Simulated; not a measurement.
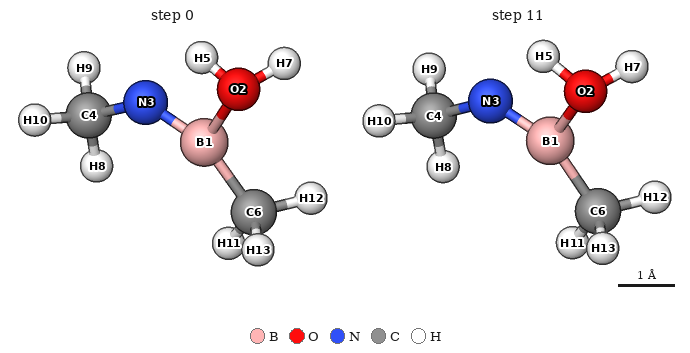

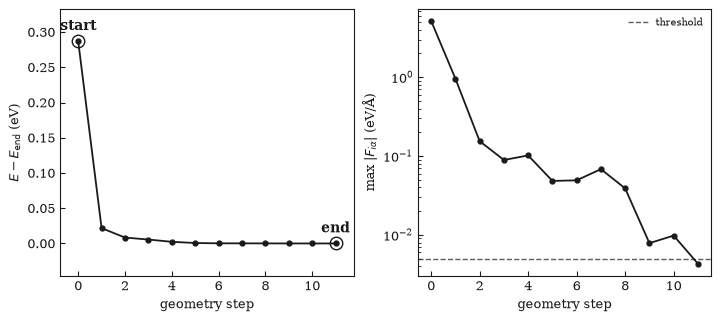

First and last geometry of a relaxation of C$_{2}$H$_{8}$BNO (started from a transition state, displaced along its imaginary mode), with the history of the run. A ball-and-stick model, seen at a tilt.

Computed with RKS PBE0-D4/def2-TZVP.

Input
```yaml
crystal:
  periodic: [false, false, false]
  atoms:
    - {symbol: B, position_ang: [0.212862, 0.218084, -0.307706]}
    - {symbol: O, position_ang: [1.756633, 0.148117, -1.090930]}
    - {symbol: N, position_ang: [0.277585, -0.892508, 0.372055]}
    - {symbol: C, position_ang: [-0.686456, -1.515007, 1.193845]}
    - {symbol: H, position_ang: [1.904659, -0.596739, -0.626885]}
    - {symbol: C, position_ang: [-0.587017, 1.500210, -0.701987]}
    - {symbol: H, position_ang: [2.379641, 0.807003, -0.753382]}
    - {symbol: H, position_ang: [-1.616324, -0.945612, 1.303246]}
    - {symbol: H, position_ang: [-0.272290, -1.689623, 2.192214]}
    - {symbol: H, position_ang: [-0.939387, -2.500840, 0.788792]}
    - {symbol: H, position_ang: [-1.551824, 1.470637, -0.184554]}
    - {symbol: H, position_ang: [-0.091802, 2.433693, -0.407583]}
    - {symbol: H, position_ang: [-0.786178, 1.562484, -1.777126]}
basis:
  gaussian: {orbitals: def2-TZVP}
hamiltonian: {xc: pbe0, dispersion: d4}
relax: {f_tol: 0.005, max_steps: 200}
```

Launched with:
```bash
dft run in.yaml --threads 8 --pin off --events-out ev --progress --plain --max-ram 19148MiB
```

Q: What do the curves and the structures tell?

A: It converged. The largest move after the best rigid fit is that of H7, 0.073 Å. By element the largest moves are H 0.073 Å, O 0.051 Å, B 0.047 Å, N 0.041 Å, C 0.025 Å. Some distances before and after: O2–H5 0.890 → 0.998 Å, B1–O2 1.733 → 1.674 Å, N3–C4 1.411 → 1.428 Å, B1–N3 1.304 → 1.319 Å. Among the angles between lasting bonds that change: H5–O2–H7 106.3° → 109.1°, N3–B1–C6 148.9° → 146.6°, O2–B1–N3 99.0° → 101.1°. After 11 geometry steps the energy has fallen by 0.287 eV. The largest force component goes from 5.2 to 0.0043 eV/Å.

Cost: the PBE0-D4/def2-TZVP run behind this (13 atoms in its input) needed 19 s of wall time on 8 threads of Arm Neoverse V2. The host was shared, and the program was a development build.
